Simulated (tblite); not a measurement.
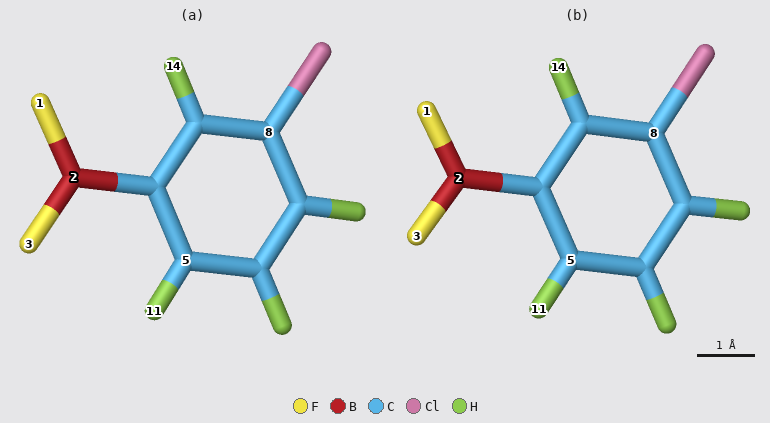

The structure of C6H4BClF2 before (left) and after (right) a relaxation, at one scale.

Style: stick. Shown at a tilt.

Level of theory: GFN2-xTB geometry optimisation, gas phase (tblite 0.8.0). 

> What changed between the two?

An F atom moves most after the best rigid fit: 0.15 Å. By element the largest moves are F 0.15 Å, Cl 0.04 Å, H 0.03 Å, C 0.02 Å, B 0.01 Å. Among the contacts that change: B–F 1.463 → 1.319 Å, C–Cl 1.749 → 1.728 Å, C–C 1.416 → 1.399 Å, C–C 1.401 → 1.388 Å. Among the angles between lasting bonds that change: F–B–F 118.3° → 114.1°, C–C–H 121.1° → 118.9°, F–B–C 121.0° → 123.1°. The energy falls by 15.1 kcal/mol in 14 geometry steps.

Cost: the GFN2-xTB geometry optimisation behind this (14 atoms in its input) needed 0.11 s of wall time on one thread of Arm Neoverse V1, with a peak memory of 0.18 GiB. The host was shared with other jobs, which can slow a run.
